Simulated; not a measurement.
# CF: infrared lines

A single layer of CF with a hexagonal cell, 3.2 Å from its lowest to its highest nuclei, a = 2.606 Å in the plane. The modes were computed with PBE by linear response (a plane-wave cutoff of 420 eV and 12 × 12 × 1 k-points). Each line is drawn with a width of 8 cm⁻¹, chosen for the plot; the lines are those of transverse modes.

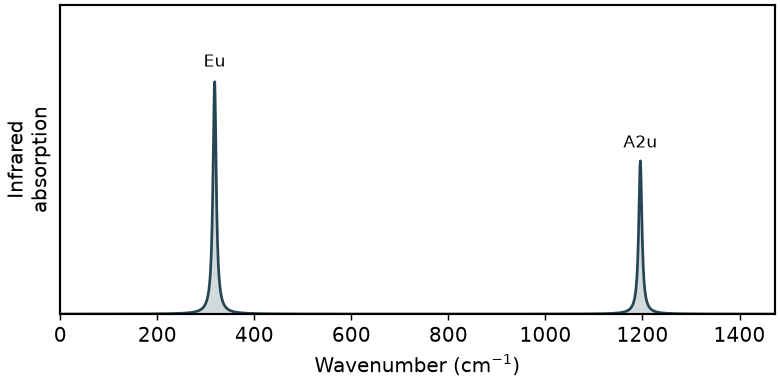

Of the 12 modes at the zone centre three are acoustic. The other 9 lie at six frequencies. In the infrared spectrum the Eu mode at 318.0 cm⁻¹ is the strongest.

| frequency (cm⁻¹) | modes | symmetry | infrared (strongest = 100) |
| --- | --- | --- | --- |
| 255.3 | 2 | Eg | 0 |
| 318.0 | 2 | Eu | 100 |
| 673.7 | 1 | A1g | 0 |
| 1187.3 | 2 | Eg | 0 |
| 1195.6 | 1 | A2u | 65 |
| 1296.7 | 1 | A1g | 0 |

The run (DFPT phonons, PBE, CF, 4 atoms, k-mesh 12×12×1, cutoff 420 eV) took 18 s on 8 threads of Arm Neoverse V2, shared host.
